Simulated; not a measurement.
# SnGe (honeycomb monolayer): G0W0 under other settings

A base run on SnGe (honeycomb monolayer), then changed inputs.

Method: G0W0 on PBEsol, plane waves, PAW; PAW set soft_1.

In doubt: GW ran without a cut-off Coulomb interaction for the vacuum (step 4), so the values of those runs are not to be relied on.

## (1) The starting structure

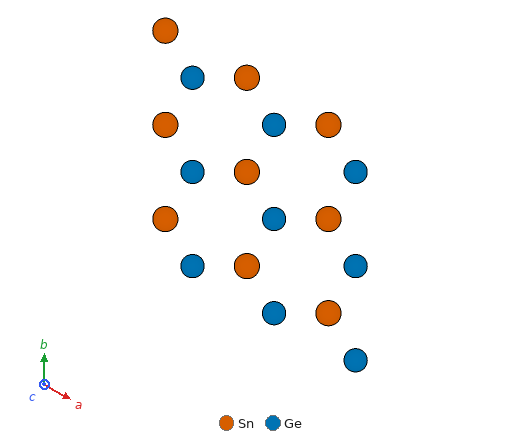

The cell as given, from above (tin orange, germanium blue). 3×3×1 cells are drawn.

The cell holds 2 atoms: 1 Sn and 1 Ge. Cell: a = 4.302 Å, b = 4.302 Å, c = 24.700 Å, α = 90.0°, β = 90.0°, γ = 120.0°. Vacuum lies along c.

The structure was relaxed with PBEsol. The runs that relaxed it are not among those shown. The Coulomb interaction is cut off across the vacuum.

## (2) The base run: 3×3×1 mesh, 356 empty bands, screening to 54 eV, PAW set soft_1 files

G0W0 replaces the xc potential by the self-energy, built once from these orbitals. Only a window of levels is corrected, while the sums run over the empty bands that the input names. This step takes PAW set soft_1 files.

Contents of input.yaml:

```yaml
crystal:
  lattice:
    - [4.3015682182, 0.0, 0.0]
    - [-2.1507841091, 3.725267353, 0.0]
    - [0.0, 0.0, 24.7]
  atoms:
    - { symbol: Sn, position: [0.3333333333, 0.6666666667, 0.484847451] }
    - { symbol: Ge, position: [0.6666666667, 0.3333333333, 0.515152549] }
  periodic: [true, true, false]
kpoints:
  mp_grid: { grid: [3, 3, 1] }
hamiltonian:
  xc: pbesol
  pseudopotentials: { kind: paw, paw: { folder: soft_1 }, xc_functional: pbe }
scf:
  occupations: { method: fixed }
gw:
  n_empty_bands: 356
  ecut_chi: 54.0
  qp_bands: [v2, c2]
  qp_kpoints: band_edges
  screening: { model: contour_deformation }
```

Launch:

```bash
$ dft run input.yaml --threads 8 --pin off --max-ram 17510MiB --backend cpu --events-out ev --progress --plain --runs-dir out
```

Numbers of over 12 decimals in the logs are rounded to 6 here.

Log:

```text
Engine: dft, aarch64-unknown-linux-gnu
Pseudopotentials: kind: paw
Pseudopotential: Sn, paw, valence charge 14, recommended cutoff 420 eV (normal), soft_1/Sn.paw
Pseudopotential: Ge, paw, valence charge 14, recommended cutoff 420 eV (normal), soft_1/Ge.paw
Functional definition: PBEsol
  exchange = pbesol_x
  correlation = pbesol_c
Crystal: 2 atoms, lattice volume = 395.805 Å³
Basis set: ecut = 420 eV, 7673 PW (Γ)
Bands: 18, of which v1, the nominal top of the filled ones, is band 14 counted from 1 (13 counted from 0)
Symmetry: 6 space group operations
Space group: P3m1 (ITA 156), of the structure as read, at distance tolerance 7.3e-5 Å
k-points: 3 of 9 (time reversal used)
Non-local potential: Sn, projectors of the file, l = 0: 2, l = 1: 2, l = 2: 2, l = 3: 1
Non-local potential: Ge, projectors of the file, l = 0: 2, l = 1: 2, l = 2: 3, l = 3: 1
PAW form: soft (Blöchl's): semilocal exchange-correlation on the pseudo side does not see the compensation charge
PAW frozen core: Sn, regenerated for the run's functional, and the local potential with it (the file was generated under x = pbe(κ = 0.804, μ = 0.219515), c = pbe(β = 0.066725))
PAW frozen core: Ge, regenerated for the run's functional, and the local potential with it (the file was generated under x = pbe(κ = 0.804, μ = 0.219515), c = pbe(β = 0.066725))
PAW one-centre angular grid: Sn, 590 points (default); XC on 64 Gauss nodes
PAW one-centre angular grid: Ge, 590 points (default); XC on 64 Gauss nodes
Initial density: superposition of atomic densities (neutral atoms: chi_scale 0, normalization atom)
Initial wavefunctions: pseudopotential atomic-orbital guess
Functional: x = pbesol(κ = 0.804, μ = 0.123457), c = pbesol(β = 0.046)
SCF iter   1: F=—  HF=-10201.974932 eV  |F-HF|=—  |Δ(HF+E_count)|=         —  Δρ=1.21e-2  dr2=1.10e0  ethr=3.10e-3  ⟨swp⟩=6.3  Hψ=276  notcnv=0  defer=4
preconditioner: auto → Resta (q_TF=auto, 1.755 Å⁻¹)  ε∞=1.4  [insulator: Δε(μ)=0.354 eV  Ē_g=8.103 eV  n_scr=30 (ndim 8)  ℏωp=5.3 eV  f_vac=0.777  ε∞_Penn≈1.4  vacuum switching on, ρ_ref=4.8e-3 e/Å³]
SCF iter   2: F=—  HF=-10201.812678 eV  |F-HF|=—  |Δ(HF+E_count)|=   1.62e-1  Δρ=9.36e-3  dr2=1.32e0  ethr=3.10e-3  ⟨swp⟩=4.0  Hψ=109  notcnv=0  defer=6
SCF iter   3: F=—  HF=-10201.768805 eV  |F-HF|=—  |Δ(HF+E_count)|=   4.39e-2  Δρ=5.94e-3  dr2=4.82e-1  ethr=3.10e-3  ⟨swp⟩=4.0  Hψ=80  notcnv=0  defer=6
SCF iter   4: F=—  HF=-10201.708345 eV  |F-HF|=—  |Δ(HF+E_count)|=   6.05e-2  Δρ=3.55e-3  dr2=1.61e-1  ethr=1.72e-3  ⟨swp⟩=2.0  Hψ=89  notcnv=0  defer=5
SCF iter   5: F=—  HF=-10201.683692 eV  |F-HF|=—  |Δ(HF+E_count)|=   2.47e-2  Δρ=1.79e-3  dr2=3.80e-2  ethr=5.76e-4  ⟨swp⟩=2.7  Hψ=64  notcnv=0  defer=6
[...]
SCF iter  10: F=-10201.677177 eV  HF=-10201.677177 eV  |F-HF|=1.35e-8  |Δ(HF+E_count)|=   2.34e-7  Δρ=4.00e-6  dr2=4.09e-8  ethr=3.57e-10  ⟨swp⟩=12.3  Hψ=323  notcnv=0
SCF 1 converged in 10 iterations: F = -10201.677177 eV  dr2 = 4.09e-8
[...]
NSCF: frozen V_eff on 3 k-points
G₀W₀ screening: q 1/3
[... further progress lines ...]
NSCF: frozen V_eff on 1 k-points
SCF converged after 10 iterations
Free energy (F): -10201.677177 eV
Harris-Foulkes:  -10201.677177 eV  (|F-HF|=1.35e-8)
Internal energy: -10201.677177 eV  (E = F + TS)
E sigma→0 (E₀):  -10201.677177 eV
Fermi energy:    -4.346744 eV
--- Per-component energies (eV) ---
  E_band       = -610.168925
  E_kinetic    = 260.348248
  E_local      = -27596.539924  (includes V_loc(G=0)·N_el)
  E_nonlocal   = 364.935933
  E_hartree    = 13558.701657
  E_xc         = -194.331427
  E_vxc        = -143.502525  (∫ρ·V_xc dr)
  E_paw        = -6266.937884  (= ΣΔE_a)
  E_vpaw       = -612.812382  (= ΣTr[D̂ρ^β])
  E_aug_tail   = 0.000309  (compensation charges beyond the density's cutoff)
  E_ewald      = 9670.943134
  E_core_change = 1.202777  (= ΣΔE_core)
  E_smearing   = -0.000000  (= −TS)
  E_closure    = -0.000000  (closes the sum)
  Σ components = -10201.677177   (vs F -10201.677177, Δ=0.00e0)
--- Band table (eV) ---
  k-point 0: bands = [... 10 lower, -14.7003, -7.6249, -4.5913, -4.5913, -3.9364, -2.1136, -0.6655, -0.6655]
  k-point 1: bands = [... 10 lower, -13.6506, -9.8270, -5.9388, -5.7759, -3.0752, -2.3759, 0.0146, 0.9723]
  k-point 2: bands = [... 10 lower, -12.2754, -11.5280, -7.6242, -4.3467, -4.2929, -0.3040, 1.2276, 1.2282]
--- G₀W₀: contour deformation, 9 samples at zero and on the imaginary axis and 1 off it, 9 q-points, 356 empty bands' worth ---
  eigenvalues of the whole cell's RPA ε∞ on this k-mesh (on a slab, of 1 + 4πα/V) = 1.1304, 11493.2402, 11493.2402; static W/v taken at q = 0 is 0.099020
  gw.qp_kpoints: band_edges: 3 of 3 stored k-points solved, in 1 pass; an edge of the gap read off the rows below is read off those points alone
  `?` marks the rows in doubt; gw_qp.tsv's column doubts and the gw_qp event give each row's grounds
    ik  band        ε_KS         Σx   Σc(E_QP)       V_xc       Z   E_QP_lin       E_QP  E_QP is
     0    13     -4.5913   -15.4415     1.7490   -13.7514  0.7182    -4.5312    -4.5324  root
     0    14     -4.5913   -15.4415     1.7490   -13.7514  0.7182    -4.5312    -4.5324  root
     0    15     -3.9364    -9.1235    -3.9770   -13.4505  0.7015    -3.5838    -3.5863  root
     0    16     -2.1136    -4.1799    -3.3431    -7.2474  0.5772    -2.3649    -2.3893  root ?
     1    13     -5.9388   -11.8015     1.4924   -10.3960  0.5440    -5.8619    -5.8520  root ?
     1    14     -5.7759   -14.8874     2.0665   -12.8791  0.6014    -5.7230    -5.7177  root
     1    15     -3.0752    -7.5574    -3.6896   -11.2866  0.6565    -3.0360    -3.0355  root ?
     1    16     -2.3759    -6.7500    -4.0088   -10.7132  0.6373    -2.4213    -2.4215  root
     2    13     -7.6242   -13.7387     2.5680   -11.3204  0.5834    -7.4730    -7.4744  root ?
     2    14     -4.3467   -11.8231     0.8661   -11.0115  0.6230    -4.2933    -4.2924  root
     2    15     -4.2929    -7.5540    -3.1362   -10.6781  0.6325    -4.3047    -4.3051  root
     2    16     -0.3040    -3.8687    -3.8689    -7.4639  0.8012    -0.5756    -0.5777  root
```

Wall time 22 s (8 threads of Arm Neoverse V2, shared host); peak memory 2.6 GiB; 2.4 min of CPU time.

Numbers from this step:

```
bands summed                                 : 370
plane waves in the screening matrix          : 383
q-points in the mesh                         : 9
G0W0 gap on the mesh                         : -0.01272 eV
k of the valence top                         : 0.3333, 0.3333, 0
k of the conduction bottom                   : 0.3333, 0.3333, 0
starting gap on the mesh                     : 0.05382 eV
Z at the valence top                         : 0.6230
Z at the conduction bottom                   : 0.6325
least direct G0W0 gap on the computed points : -0.01272 eV
```

The gap on the mesh goes from 0.05 eV to -0.01 eV, a correction of −0.07 eV. Between the two edge states, bare exchange in place of the xc potential would open the gap by 3.94 eV, and correlation takes back 4.00 eV.

## (3) Variant: taller cell

The cell differs from the one that the last finished run ended in (c 24.700 → 36.700 Å).

input.yaml, the sections that differ from step 2:

```yaml
crystal:
  lattice:
    - [4.3015682182, 0.0, 0.0]
    - [-2.1507841091, 3.725267353, 0.0]
    - [0.0, 0.0, 36.7]
  atoms:
    - { symbol: Sn, position: [0.3333333333, 0.6666666667, 0.4898019629] }
    - { symbol: Ge, position: [0.6666666667, 0.3333333333, 0.5101980371] }
  periodic: [true, true, false]
gw:
  n_empty_bands: 529
  ecut_chi: 54.0
  qp_bands: [v2, c2]
  qp_kpoints: band_edges
  screening: { model: contour_deformation }
# kpoints, hamiltonian, scf: as in step 2
```

Log:

```text
[...]
Crystal: 2 atoms, lattice volume = 588.099 Å³
Basis set: ecut = 420 eV, 11421 PW (Γ)
Bands: 18, of which v1, the nominal top of the filled ones, is band 14 counted from 1 (13 counted from 0)
[... 1 set-up line as in the run before ...]
[...]
k-points: 3 of 9 (time reversal used)
[...]
SCF iter   1: F=—  HF=-10201.975077 eV  |F-HF|=—  |Δ(HF+E_count)|=         —  Δρ=9.94e-3  dr2=1.10e0  ethr=3.10e-3  ⟨swp⟩=6.3  Hψ=276  notcnv=0  defer=6
[...]
SCF iter  10: F=-10201.677205 eV  HF=-10201.677205 eV  |F-HF|=4.85e-8  |Δ(HF+E_count)|=   2.86e-7  Δρ=3.60e-6  dr2=6.20e-8  ethr=3.57e-10  ⟨swp⟩=14.0  Hψ=294  notcnv=0
SCF 1 converged in 10 iterations: F = -10201.677205 eV  dr2 = 6.20e-8
[...]
NSCF: frozen V_eff on 3 k-points
G₀W₀ screening: q 1/3
[... further progress lines ...]
[...]
SCF converged after 10 iterations
Free energy (F): -10201.677205 eV
[...]
Internal energy: -10201.677205 eV  (E = F + TS)
E sigma→0 (E₀):  -10201.677205 eV
Fermi energy:    -4.346660 eV
[...]
--- Band table (eV) ---
  k-point 0: bands = [... 10 lower, -14.7001, -7.6247, -4.5911, -4.5911, -3.9363, -2.1136, -0.6654, -0.6654]
  k-point 1: bands = [... 10 lower, -13.6505, -9.8269, -5.9387, -5.7757, -3.0751, -2.3758, 0.0141, 0.9199]
  k-point 2: bands = [... 10 lower, -12.2752, -11.5279, -7.6240, -4.3467, -4.2928, -0.3039, 1.2277, 1.2283]
[...]
bands read: the sum over 543 bands ends inside a degenerate multiplet in 1 slot, whose members it reads at an even weight; the widest, k=0: bands 543 to 544 (counted from 1) at 1/2 each
[...]
0    13     -4.5911   -15.4415     1.7489   -13.7514  0.7184    -4.5311    -4.5323  root
     0    14     -4.5911   -15.4415     1.7489   -13.7514  0.7184    -4.5311    -4.5323  root
     0    15     -3.9363    -9.1236    -3.9777   -13.4505  0.7013    -3.5845    -3.5869  root
     0    16     -2.1136    -4.1793    -3.3437    -7.2465  0.5769    -2.3656    -2.3901  root ?
     1    13     -5.9387   -11.8015     1.4918   -10.3960  0.5429    -5.8626    -5.8524  root ?
     1    14     -5.7757   -14.8874     2.0664   -12.8790  0.6012    -5.7230    -5.7177  root
     1    15     -3.0751    -7.5573    -3.6902   -11.2866  0.6567    -3.0365    -3.0360  root ?
     1    16     -2.3758    -6.7499    -4.0096   -10.7130  0.6369    -2.4220    -2.4222  root
     2    13     -7.6240   -13.7387     2.5675   -11.3204  0.5821    -7.4736    -7.4748  root ?
     2    14     -4.3467   -11.8231     0.8653   -11.0114  0.6231    -4.2940    -4.2931  root
     2    15     -4.2928    -7.5539    -3.1371   -10.6781  0.6326    -4.3054    -4.3058  root
     2    16     -0.3039    -3.8687    -3.8697    -7.4638  0.8010    -0.5770    -0.5784  root
```

Wall time 58 s (8 threads); peak memory 5.6 GiB.

The G0W0 gap on the mesh is -0.013 eV.

Against the base:

| setting | base | variant |
| --- | --- | --- |
| empty bands | 356 | 529 |
| cell height (Å) | 24.7 | 36.7 |

| quantity | variant | base |
| --- | --- | --- |
| starting gap on the mesh | 0.054 | 0.054 |
| G0W0 gap on the mesh | -0.013 | -0.013 |
| least direct G0W0 gap on the computed points | -0.013 | -0.013 |
| Z at the valence top | 0.623 | 0.623 |
| Z at the conduction bottom | 0.633 | 0.632 |

## (4) Variant: repeated sheets, Coulomb interaction not cut

The cell differs from the one that the last finished run ended in (c 36.700 → 12.800 Å).

input.yaml, the sections that differ from step 3:

```yaml
crystal:
  lattice:
    - [4.3015682182, 0.0, 0.0]
    - [-2.1507841091, 3.725267353, 0.0]
    - [0.0, 0.0, 12.8]
  atoms:
    - { symbol: Sn, position: [0.3333333333, 0.6666666667, 0.4707603156] }
    - { symbol: Ge, position: [0.6666666667, 0.3333333333, 0.5292396844] }
  periodic: [true, true, true]
gw:
  n_empty_bands: 184
  ecut_chi: 54.0
  qp_bands: [v2, c2]
  qp_kpoints: band_edges
  screening: { model: contour_deformation }
# kpoints, hamiltonian, scf: as in step 3
```

Log:

```text
[...]
Crystal: 2 atoms, lattice volume = 205.113 Å³
Basis set: ecut = 420 eV, 3997 PW (Γ)
Bands: 18, of which v1, the nominal top of the filled ones, is band 14 counted from 1 (13 counted from 0)
[... 1 set-up line as in the run before ...]
[...]
k-points: 3 of 9 (time reversal used)
[...]
SCF iter   1: F=—  HF=-10201.974303 eV  |F-HF|=—  |Δ(HF+E_count)|=         —  Δρ=1.68e-2  dr2=1.06e0  ethr=3.10e-3  ⟨swp⟩=5.0  Hψ=248  notcnv=0  defer=6
[...]
SCF iter   8: F=-10201.678160 eV  HF=-10201.678160 eV  |F-HF|=1.33e-7  |Δ(HF+E_count)|=   1.25e-6  Δρ=6.68e-6  dr2=7.91e-8  ethr=3.57e-10  ⟨swp⟩=7.3  Hψ=251  notcnv=0
SCF 1 converged in 8 iterations: F = -10201.678160 eV  dr2 = 7.91e-8
[...]
G₀W₀ screening: q 1/3
[... further progress lines ...]
[...]
SCF converged after 8 iterations
Free energy (F): -10201.678160 eV
[...]
Internal energy: -10201.678160 eV  (E = F + TS)
E sigma→0 (E₀):  -10201.678160 eV
Fermi energy:    -0.999245 eV
[...]
--- Band table (eV) ---
  k-point 0: bands = [... 10 lower, -11.3503, -4.2731, -1.2414, -1.2414, -0.5886, 1.2351, 2.6845, 2.6845]
  k-point 1: bands = [... 10 lower, -10.3007, -6.4768, -2.5879, -2.4260, 0.2752, 0.9742, 3.3456, 4.6724]
  k-point 2: bands = [... 10 lower, -8.9255, -8.1778, -4.2742, -0.9992, -0.9388, 3.0510, 4.5780, 4.5792]
[...]
0    13     -1.2414   -15.4836     1.7876   -13.7514  0.6754    -1.1894    -1.1860  root
     0    14     -1.2414   -15.4836     1.7876   -13.7514  0.6754    -1.1894    -1.1860  root
     0    15     -0.5886    -9.1157    -3.9469   -13.4445  0.7177    -0.2055    -0.2068  root
     0    16      1.2351    -4.0190    -3.3951    -7.1805  0.5854     1.0210     1.0015  root ?
     1    13     -2.5879   -11.9212     1.5706   -10.3978  0.4851    -2.5515    -2.5408  root ?
     1    14     -2.4260   -14.9313     2.1046   -12.8791  0.5866    -2.3804    -2.3735  root ?
     1    15      0.2752    -7.5241    -3.6889   -11.2894  0.6738     0.3475     0.3515  root
     1    16      0.9742    -6.6985    -4.0229   -10.7078  0.6489     0.9607     0.9607  root
     2    13     -4.2742   -13.7879     2.6096   -11.3205  0.6002    -4.1299    -4.1320  root
     2    14     -0.9992   -11.9273     0.9371   -11.0103  0.6443    -0.9795    -0.9792  root
     2    15     -0.9388    -7.5018    -3.1540   -10.6812  0.6545    -0.9140    -0.9134  root
     2    16      3.0510    -3.8284    -3.8552    -7.4760  0.8054     2.8499     2.8435  root
```

It took 5.2 s on 8 threads; peak memory 0.91 GiB.

Against the base:

| setting | base | variant |
| --- | --- | --- |
| empty bands | 356 | 184 |
| cell height (Å) | 24.7 | 12.8 |
| Coulomb cut-off | across the vacuum | none |

| quantity | variant | base |
| --- | --- | --- |
| starting gap on the mesh | 0.060 | 0.054 |
| G0W0 gap on the mesh | 0.066 | -0.013 |
| least direct G0W0 gap on the computed points | 0.066 | -0.013 |
| Z at the valence top | 0.644 | 0.623 |
| Z at the conduction bottom | 0.655 | 0.632 |

## (5) What came out

```
base                                         : -0.01 eV, 22 s
taller cell                                  : -0.01 eV, 58 s
repeated sheets, Coulomb interaction not cut : 0.07 eV, 5.2 s
```

**Reading.** Taller cell: the gap moves by +0.00 eV and the time by a factor of 2.7. The variant differs from the base in empty bands and cell height together, so the change can't be laid to one of them. Repeated sheets, Coulomb interaction not cut: the gap moves by +0.08 eV and the time by a factor of 0.24; such settings are too crude to quote. The variant differs from the base in empty bands, cell height and Coulomb cut-off together, so the change can't be laid to one of them. All runs here use a coarse mesh and modest cutoffs; they test settings and are not final values. The mesh in the plane is coarse for a sheet; gap and any exciton binding can still move on denser ones. The many-body steps are scalar-relativistic: spin-orbit coupling is not in them.

[Paths, hosts, dates, memory and timing lines, banners, echoed tables and standing remarks are left out of the program output.]

[Logs are printed without paths, hosts, clocks, repeated set-up lines and the standing remarks that a program may print on its own settings, such as how far it seeks lower states.]

[Runs of the session that timed out or met a known fault of the program may be left out.]

[Cells called generated may have been cut or substituted from an entry of the Crystallography Open Database or the Materials Project.]

[Hosts, paths, dates, database ids (printed as entryN), source tags and the programs' standing remarks are cut or masked in the printed files.]
